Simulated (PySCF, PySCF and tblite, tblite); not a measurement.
# 3-methyl-2-butanol (C5H12O): a path driven as rotation about a bond, and NMR exchange, part 2 of 2

PySCF and tblite. Atoms count from 0. Earlier steps stand in the parts before.

## 9. The path in numbers

What the job is given:

```
{"job": {"smiles": "CC(C)C(C)O", "charge": 0, "mult": 1, "motion": "rotation", "what": "crowded single bond", "atoms": [1, 3], "drives": [{"terms": [["t", [0, 1, 3, 4], 0.1111111111111111], ["t", [0, 1, 3, 5], 0.1111111111111111], ["t", [0, 1, 3, 13], 0.1111111111111111], ["t", [2, 1, 3, 4], 0.1111111111111111], ["t", [2, 1, 3, 5], 0.1111111111111111], ["t", [2, 1, 3, 13], 0.1111111111111111], ["t", [9, 1, 3, 4], 0.1111111111111111], ["t", [9, 1, 3, 5], 0.1111111111111111], ["t", [9, 1, 3, 13], 0.1111111111111111]], "by": 120, "n": 8}], "study": "path", "level": {"kind": "nmr", "xc": "BHandHLYP", "basis": "pcSseg-1"}, "fields": [360, 700, 800], "first": 5, "seed": 525, "kind": "path"}, "charge": 0, "multiplicity": 1}
C      1.592813     1.013383     0.403800
C      0.553511    -0.100077     0.279980
C      1.006249    -1.123830    -0.757698
C     -0.820867     0.508222    -0.065928
C     -1.910214    -0.553481    -0.229394
O     -1.207185     1.459341     0.906519
H      1.234012     1.794373     1.069499
H      1.782561     1.456922    -0.571129
H      2.528896     0.621272     0.794667
H      0.461423    -0.601322     1.252900
H      2.023480    -1.442507    -0.540902
H      0.369542    -2.004132    -0.754562
H      0.990535    -0.685055    -1.753018
H     -0.734366     1.087442    -0.991788
H     -2.877428    -0.062366    -0.311665
H     -1.747914    -1.145437    -1.124287
H     -1.928794    -1.216020     0.635284
H     -1.325014     0.999590     1.746066
```

The program printed:

```text
stationary points (kcal/mol above the start)
  n  kind          group   xTB      DFT    lowest mode
  0  minimum      C1       0.00     0.00      79.5
  1  saddle       C1       2.75     4.29     -72.4
  2  minimum      C1       0.49     0.05      61.9

GFN2-xTB energies: T/K, barrier G, reaction G (kcal/mol), k forward, k back (1/s)
 150.00     3.06     0.44   1.07e+08   4.74e+08
 200.00     3.20     0.44   1.34e+09      4e+09
 250.00     3.35     0.43   6.15e+09   1.46e+10
 298.15     3.51     0.43   1.66e+10   3.41e+10
 350.00     3.69     0.42    3.6e+10   6.61e+10
 400.00     3.88     0.42   6.31e+10   1.07e+11
 500.00     4.28     0.42    1.4e+11   2.14e+11

BHandHLYP/pcSseg-1 + D3(BJ) energies: T/K, barrier G, reaction G (kcal/mol), k forward, k back (1/s)
 150.00     4.60     0.01   6.11e+05   6.25e+05
 200.00     4.74    -0.00   2.77e+07   2.77e+07
 250.00     4.89    -0.01   2.77e+08   2.73e+08
 298.15     5.05    -0.01   1.24e+09   1.21e+09
 350.00     5.23    -0.01   3.93e+09   3.86e+09
 400.00     5.42    -0.01   9.08e+09   8.91e+09
 500.00     5.82    -0.02   2.97e+10   2.92e+10
```

Barriers by level (kcal/mol; entropies in cal/(mol K)). Zero-point and thermal terms come from xTB in every row. ΔG‡ leaves symmetry out; the rate counts one path; effective ΔG‡, where given, is the barrier that would give that rate by Eyring's equation alone:

| level | ΔE‡ | with zero-point | ΔH‡ | ΔS‡ | ΔG‡ (298 K) | ΔE of reaction | k at 298 K (1/s) | effective ΔG‡ |
| --- | --- | --- | --- | --- | --- | --- | --- | --- |
| GFN2-xTB | 2.75 | 2.85 | 2.26 | -4.2 | 3.51 | 0.49 | 1.7e+10 | 3.51 |
| BHandHLYP/pcSseg-1 + D3(BJ) | 4.29 | 4.39 | 3.80 | -4.2 | 5.05 | 0.05 | 1.2e+09 | 5.05 |

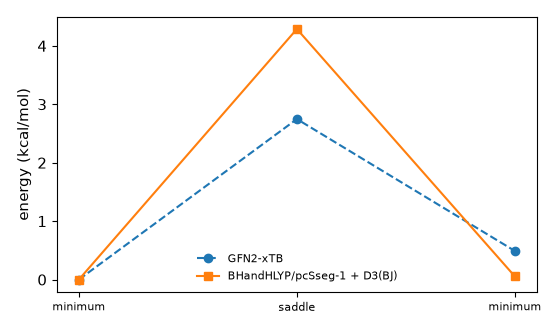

The xTB stationary points, at both levels.

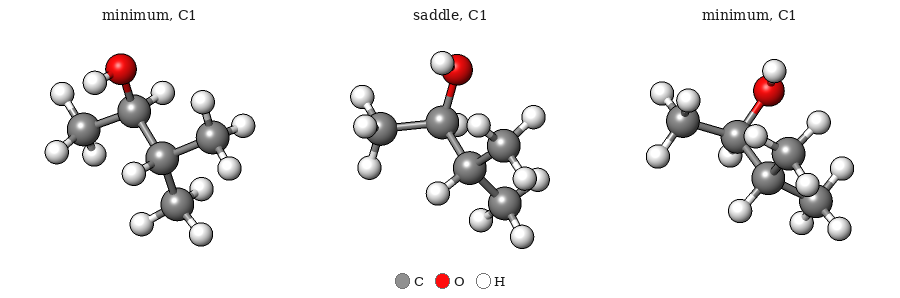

The stationary points in order.

Sites that the driver pairs across this motion, and where their lines would merge (no couplings; faster rotations, inversion at nitrogen or exchange between molecules can average them sooner):

| nucleus | sites: shielding (ppm) | proton frequency (MHz) | spread (Hz) | coalescence (K) | lines at 298 K |
| --- | --- | --- | --- | --- | --- |
| ¹⁷O | O5: 267.0; O5 (end): 294.6 | 800 | 3003 | 115 | – |
| ¹³C | C0: 164.4; C0 (end): 172.5 | 800 | 1616 | 112 | – |
| ¹³C | C1: 143.8; C1 (end): 149.5 | 800 | 1148 | 110 | – |
| ¹³C | C3: 110.9; C3 (end): 113.9 | 800 | 616 | 106 | – |
| ¹H | H13: 28.91; H13 (end): 28.41 | 800 | 400 | 104 | – |
| ¹³C | C2: 165.5; C2 (end): 163.8 | 800 | 352 | 104 | – |
| ¹H | H6, H7, H8: 30.69; H6, H7, H8 (end): 31.08 | 800 | 308 | 103 | – |
| ¹H | H9: 31.10; H9 (end): 30.72 | 800 | 307 | 103 | – |

Rows that set an atom against itself at the end compare its shielding in the two forms.

Lines of quadrupolar nuclei are broad, so their coalescence could hardly be seen.

## 10. Shieldings, start: BHandHLYP/pcSseg-1 in water

What the job is given:

```
{"job": {"kind": "nmr", "xc": "BHandHLYP", "basis": "pcSseg-1", "solvent": "water", "pop": false}, "charge": 0, "multiplicity": 1}
C      1.592813     1.013383     0.403800
C      0.553511    -0.100077     0.279980
C      1.006249    -1.123830    -0.757698
C     -0.820867     0.508222    -0.065928
C     -1.910214    -0.553481    -0.229394
O     -1.207185     1.459341     0.906519
H      1.234012     1.794373     1.069499
H      1.782561     1.456922    -0.571129
H      2.528896     0.621272     0.794667
H      0.461423    -0.601322     1.252900
H      2.023480    -1.442507    -0.540902
H      0.369542    -2.004132    -0.754562
H      0.990535    -0.685055    -1.753018
H     -0.734366     1.087442    -0.991788
H     -2.877428    -0.062366    -0.311665
H     -1.747914    -1.145437    -1.124287
H     -1.928794    -1.216020     0.635284
H     -1.325014     0.999590     1.746066
```

The program printed:

```text
coarse grid: 13960 points
cycle   1  E = -272.6729885881  dE =  6.242e-01  |g| = 5.969e-01  |ddm| = 3.404e+00
cycle   2  E = -272.6869252248  dE = -1.394e-02  |g| = 5.827e-01  |ddm| = 7.512e-01
cycle   3  E = -272.7448098921  dE = -5.788e-02  |g| = 5.539e-02  |ddm| = 4.102e-01
cycle   4  E = -272.7452900929  dE = -4.802e-04  |g| = 2.563e-02  |ddm| = 4.893e-02
cycle   5  E = -272.7454467473  dE = -1.567e-04  |g| = 3.224e-03  |ddm| = 2.216e-02
cycle   6  E = -272.7454491451  dE = -2.398e-06  |g| = 5.837e-04  |ddm| = 2.957e-03
final grid: 131712 points
cycle   7  E = -272.7860752131  dE = -2.439e-05  |g| = 3.723e-03  |ddm| = 1.761e-02
cycle   8  E = -272.7860763477  dE = -1.135e-06  |g| = 3.101e-03  |ddm| = 5.988e-03
cycle   9  E = -272.7860787704  dE = -2.423e-06  |g| = 2.461e-04  |ddm| = 2.543e-03
cycle  10  E = -272.7860787787  dE = -8.292e-09  |g| = 1.613e-04  |ddm| = 2.857e-04
cycle  11  E = -272.7860787833  dE = -4.575e-09  |g| = 1.501e-05  |ddm| = 1.146e-04
cycle  12  E = -272.7860787833  dE = -5.252e-11  |g| = 6.721e-06  |ddm| = 1.778e-05
converged SCF energy = -272.7860787833

GIAO shielding tensors (ppm)
atom      isotropic    diamagn.    paramagn.     s11        s22        s33       span
  0 C      165.173     247.020     -81.847    152.458    156.568    186.494     34.035
  1 C      145.122     246.669    -101.547    130.785    143.550    161.030     30.245
  2 C      166.360     247.969     -81.609    152.907    160.886    185.287     32.380
  3 C      110.517     244.747    -134.230     86.091    105.237    140.223     54.133
  4 C      161.926     247.224     -85.297    147.370    153.460    184.949     37.579
  5 O      278.642     393.298    -114.656    251.871    260.803    323.252     71.381
  6 H       30.037      30.837      -0.800     24.442     30.059     35.609     11.166
  7 H       31.300      31.017       0.283     27.900     28.952     37.047      9.147
  8 H       30.936      30.303       0.633     26.693     28.308     37.807     11.114
  9 H       30.773      33.842      -3.070     28.562     29.161     34.595      6.034
 10 H       30.923      30.659       0.265     26.324     28.805     37.641     11.317
 11 H       30.732      31.652      -0.919     25.562     29.862     36.774     11.212
 12 H       31.304      31.571      -0.266     27.961     29.029     36.922      8.961
 13 H       28.866      32.469      -3.603     26.914     28.138     31.547      4.633
 14 H       30.484      29.414       1.070     26.442     28.017     36.992     10.549
 15 H       30.400      30.801      -0.401     25.302     29.787     36.111     10.808
 16 H       30.872      31.184      -0.313     27.494     29.292     35.829      8.336
 17 H       31.102      33.528      -2.426     23.515     27.652     42.138     18.623
```

Wall time 9.3 s (1 thread of AMD EPYC 9R45, shared host); peak memory 0.88 GiB.

This run: HOMO -9.11 eV, LUMO 2.39 eV; dipole 2.20 D.

## 11. Single-point energy, saddle of leg 1: BHandHLYP/pcSseg-1 in water

What the job is given:

```
{"job": {"kind": "sp", "xc": "BHandHLYP", "basis": "pcSseg-1", "solvent": "water", "pop": false}, "charge": 0, "multiplicity": 1}
C      1.391259     0.762133     0.796058
C      0.524303    -0.283149     0.095042
C      1.262543    -0.838949    -1.121378
C     -0.864155     0.285171    -0.330445
C     -1.999585    -0.510167     0.317384
O     -1.016577     1.663845    -0.078980
H      0.956561     1.065114     1.747140
H      1.504436     1.642361     0.167982
H      2.376624     0.347747     0.995958
H      0.354943    -1.108074     0.796080
H      2.205204    -1.291701    -0.821189
H      0.662926    -1.597132    -1.620459
H      1.473669    -0.041365    -1.829972
H     -0.957196     0.211356    -1.419255
H     -2.960276    -0.105063     0.007262
H     -1.947660    -1.554192     0.020985
H     -1.931415    -0.450106     1.403272
H     -1.035604     1.802172     0.874513
```

The program printed:

```text
coarse grid: 13960 points
cycle   1  E = -272.6668536485  dE =  6.164e-01  |g| = 5.971e-01  |ddm| = 3.394e+00
cycle   2  E = -272.6804697125  dE = -1.362e-02  |g| = 5.843e-01  |ddm| = 7.604e-01
cycle   3  E = -272.7387335729  dE = -5.826e-02  |g| = 5.477e-02  |ddm| = 4.149e-01
cycle   4  E = -272.7392110292  dE = -4.775e-04  |g| = 2.485e-02  |ddm| = 4.824e-02
cycle   5  E = -272.7393587715  dE = -1.477e-04  |g| = 3.352e-03  |ddm| = 2.156e-02
cycle   6  E = -272.7393613455  dE = -2.574e-06  |g| = 5.496e-04  |ddm| = 3.050e-03
final grid: 131712 points
cycle   7  E = -272.7795380993  dE = -2.427e-05  |g| = 3.497e-03  |ddm| = 1.604e-02
cycle   8  E = -272.7795391937  dE = -1.094e-06  |g| = 2.872e-03  |ddm| = 5.475e-03
cycle   9  E = -272.7795412656  dE = -2.072e-06  |g| = 2.307e-04  |ddm| = 2.343e-03
cycle  10  E = -272.7795412730  dE = -7.308e-09  |g| = 1.619e-04  |ddm| = 2.904e-04
cycle  11  E = -272.7795412776  dE = -4.638e-09  |g| = 1.417e-05  |ddm| = 1.174e-04
cycle  12  E = -272.7795412776  dE = -4.604e-11  |g| = 6.717e-06  |ddm| = 1.922e-05
converged SCF energy = -272.7795412776
```

Wall time 4.6 s (1 thread of AMD EPYC 9R45, shared host); peak memory 0.65 GiB.

This run: HOMO -9.08 eV, LUMO 2.23 eV; dipole 2.15 D.

## 12. Shieldings, end: BHandHLYP/pcSseg-1 in water

What the job is given:

```
{"job": {"kind": "nmr", "xc": "BHandHLYP", "basis": "pcSseg-1", "solvent": "water", "pop": false}, "charge": 0, "multiplicity": 1}
C      1.141836     0.398484     1.038978
C      0.504353    -0.469607    -0.046112
C      1.397182    -0.487980    -1.285591
C     -0.912656     0.011529    -0.436474
C     -1.934998    -0.220043     0.678283
O     -0.921779     1.356190    -0.861776
H      0.520592     0.444852     1.930535
H      1.313764     1.408766     0.671391
H      2.104579    -0.019441     1.324194
H      0.405309    -1.491093     0.336429
H      2.413041    -0.774221    -1.023080
H      1.017481    -1.193715    -2.020668
H      1.417291     0.500254    -1.739408
H     -1.227976    -0.553896    -1.321287
H     -2.920507     0.088040     0.337121
H     -1.970678    -1.271810     0.948248
H     -1.683945     0.360663     1.563827
H     -0.715576     1.910157    -0.100176
```

The program printed:

```text
coarse grid: 13960 points
cycle   1  E = -272.6737603303  dE =  6.247e-01  |g| = 5.957e-01  |ddm| = 3.404e+00
cycle   2  E = -272.6871731528  dE = -1.341e-02  |g| = 5.835e-01  |ddm| = 7.459e-01
cycle   3  E = -272.7454120920  dE = -5.824e-02  |g| = 5.532e-02  |ddm| = 4.034e-01
cycle   4  E = -272.7459003968  dE = -4.883e-04  |g| = 2.440e-02  |ddm| = 4.662e-02
cycle   5  E = -272.7460415557  dE = -1.412e-04  |g| = 3.602e-03  |ddm| = 2.095e-02
cycle   6  E = -272.7460445001  dE = -2.944e-06  |g| = 5.562e-04  |ddm| = 3.365e-03
final grid: 131712 points
cycle   7  E = -272.7858190517  dE = -2.348e-05  |g| = 3.626e-03  |ddm| = 1.517e-02
cycle   8  E = -272.7858201153  dE = -1.064e-06  |g| = 3.037e-03  |ddm| = 5.611e-03
cycle   9  E = -272.7858223914  dE = -2.276e-06  |g| = 2.575e-04  |ddm| = 2.439e-03
cycle  10  E = -272.7858224006  dE = -9.214e-09  |g| = 1.633e-04  |ddm| = 2.801e-04
cycle  11  E = -272.7858224054  dE = -4.783e-09  |g| = 1.581e-05  |ddm| = 1.195e-04
cycle  12  E = -272.7858224055  dE = -6.105e-11  |g| = 6.809e-06  |ddm| = 2.030e-05
converged SCF energy = -272.7858224055

GIAO shielding tensors (ppm)
atom      isotropic    diamagn.    paramagn.     s11        s22        s33       span
  0 C      172.923     248.446     -75.523    161.483    167.625    189.662     28.179
  1 C      149.822     246.593     -96.771    139.479    147.099    162.889     23.410
  2 C      164.303     246.776     -82.473    142.115    162.352    188.442     46.327
  3 C      113.400     243.738    -130.338     92.294    111.239    136.668     44.374
  4 C      162.530     246.830     -84.299    138.930    160.603    188.058     49.128
  5 O      303.716     393.974     -90.258    254.861    311.816    344.472     89.610
  6 H       30.776      31.962      -1.186     25.224     29.801     37.304     12.079
  7 H       31.207      32.140      -0.933     27.411     29.850     36.360      8.949
  8 H       30.983      30.827       0.157     26.427     28.626     37.897     11.470
  9 H       30.544      33.701      -3.157     26.853     28.951     35.827      8.974
 10 H       30.965      30.215       0.750     26.182     29.017     37.697     11.515
 11 H       30.840      30.567       0.273     26.358     28.088     38.075     11.717
 12 H       30.588      30.992      -0.404     26.519     30.109     35.135      8.616
 13 H       28.378      32.355      -3.978     25.956     27.035     32.142      6.186
 14 H       30.447      29.142       1.305     26.361     27.870     37.109     10.748
 15 H       30.917      30.363       0.553     26.440     28.580     37.730     11.290
 16 H       30.525      31.154      -0.630     26.378     30.520     34.676      8.298
 17 H       30.913      33.974      -3.061     22.185     28.486     42.067     19.883
```

Run time: 9.2 s. Hardware: 1 thread of AMD EPYC 9R45, shared host; peak memory 0.88 GiB.

This run: HOMO -9.14 eV, LUMO 2.24 eV; dipole 2.23 D.

## 13. Second level: BHandHLYP/pcSseg-1 + D3(BJ), IEF-PCM water

What the job is given:

```
{"job": {"smiles": "CC(C)C(C)O", "charge": 0, "mult": 1, "motion": "rotation", "what": "crowded single bond", "atoms": [1, 3], "drives": [{"terms": [["t", [0, 1, 3, 4], 0.1111111111111111], ["t", [0, 1, 3, 5], 0.1111111111111111], ["t", [0, 1, 3, 13], 0.1111111111111111], ["t", [2, 1, 3, 4], 0.1111111111111111], ["t", [2, 1, 3, 5], 0.1111111111111111], ["t", [2, 1, 3, 13], 0.1111111111111111], ["t", [9, 1, 3, 4], 0.1111111111111111], ["t", [9, 1, 3, 5], 0.1111111111111111], ["t", [9, 1, 3, 13], 0.1111111111111111]], "by": 120, "n": 8}], "study": "path", "level": {"kind": "nmr", "xc": "BHandHLYP", "basis": "pcSseg-1", "wide": true, "solvent": "water"}, "fields": [360, 700, 800], "first": 5, "seed": 525, "kind": "pathvar"}, "charge": 0, "multiplicity": 1}
C      1.592813     1.013383     0.403800
C      0.553511    -0.100077     0.279980
C      1.006249    -1.123830    -0.757698
C     -0.820867     0.508222    -0.065928
C     -1.910214    -0.553481    -0.229394
O     -1.207185     1.459341     0.906519
H      1.234012     1.794373     1.069499
H      1.782561     1.456922    -0.571129
H      2.528896     0.621272     0.794667
H      0.461423    -0.601322     1.252900
H      2.023480    -1.442507    -0.540902
H      0.369542    -2.004132    -0.754562
H      0.990535    -0.685055    -1.753018
H     -0.734366     1.087442    -0.991788
H     -2.877428    -0.062366    -0.311665
H     -1.747914    -1.145437    -1.124287
H     -1.928794    -1.216020     0.635284
H     -1.325014     0.999590     1.746066
```

The program printed:

```text
stationary points (kcal/mol above the start)
  n  kind          group   xTB      DFT    lowest mode
  0  minimum      C1       0.00     0.00      79.5
  1  saddle       C1       2.75     4.24     -72.4
  2  minimum      C1       0.49     0.09      61.9

GFN2-xTB energies: T/K, barrier G, reaction G (kcal/mol), k forward, k back (1/s)
 150.00     3.06     0.44   1.07e+08   4.74e+08
 200.00     3.20     0.44   1.34e+09      4e+09
 250.00     3.35     0.43   6.15e+09   1.46e+10
 298.15     3.51     0.43   1.66e+10   3.41e+10
 350.00     3.69     0.42    3.6e+10   6.61e+10
 400.00     3.88     0.42   6.31e+10   1.07e+11
 500.00     4.28     0.42    1.4e+11   2.14e+11

BHandHLYP/pcSseg-1 + D3(BJ) energies: T/K, barrier G, reaction G (kcal/mol), k forward, k back (1/s)
 150.00     4.60     0.01   6.11e+05   6.25e+05
 200.00     4.74    -0.00   2.77e+07   2.77e+07
 250.00     4.89    -0.01   2.77e+08   2.73e+08
 298.15     5.05    -0.01   1.24e+09   1.21e+09
 350.00     5.23    -0.01   3.93e+09   3.86e+09
 400.00     5.42    -0.01   9.08e+09   8.91e+09
 500.00     5.82    -0.02   2.97e+10   2.92e+10

BHandHLYP/pcSseg-1 + D3(BJ), IEF-PCM water energies: T/K, barrier G, reaction G (kcal/mol), k forward, k back (1/s)
 150.00     4.56     0.04    7.1e+05   8.12e+05
 200.00     4.69     0.03    3.1e+07   3.37e+07
 250.00     4.84     0.03   3.03e+08    3.2e+08
 298.15     5.01     0.02   1.33e+09   1.38e+09
 350.00     5.19     0.02   4.19e+09   4.31e+09
 400.00     5.38     0.02   9.61e+09   9.83e+09
 500.00     5.78     0.02   3.11e+10   3.16e+10
```

Barriers by level (kcal/mol; entropies in cal/(mol K)). Zero-point and thermal terms come from xTB in every row. ΔG‡ leaves symmetry out; the rate counts one path; effective ΔG‡, where given, is the barrier that would give that rate by Eyring's equation alone:

| level | ΔE‡ | with zero-point | ΔH‡ | ΔS‡ | ΔG‡ (298 K) | ΔE of reaction | k at 298 K (1/s) | effective ΔG‡ |
| --- | --- | --- | --- | --- | --- | --- | --- | --- |
| GFN2-xTB | 2.75 | 2.85 | 2.26 | -4.2 | 3.51 | 0.49 | 1.7e+10 | 3.51 |
| BHandHLYP/pcSseg-1 + D3(BJ) | 4.29 | 4.39 | 3.80 | -4.2 | 5.05 | 0.05 | 1.2e+09 | 5.05 |
| BHandHLYP/pcSseg-1 + D3(BJ), IEF-PCM water | 4.24 | 4.35 | 3.75 | -4.2 | 5.01 | 0.09 | 1.3e+09 | 5.01 |

## 14. Summary of results

This closing draws on all 2 parts.

| quantity | value |
| --- | --- |
| barrier (BHandHLYP/pcSseg-1 + D3(BJ)) | ΔE‡ 4.3, ΔG‡(298 K) 5.0 kcal/mol |
| barrier (GFN2-xTB) | ΔE‡ 2.8 kcal/mol |
| rate at 298 K | 1.2e+09 s⁻¹ |
| end of the path | 0.1 kcal/mol from the start |

What this shows: The barrier is 4.3 kcal/mol at the DFT level (xTB: 2.8); with thermal terms and the count of paths the DFT value gives a rate of 1.2e+09 s⁻¹ at 298 K. An error of 1.4 kcal/mol changes that rate tenfold.
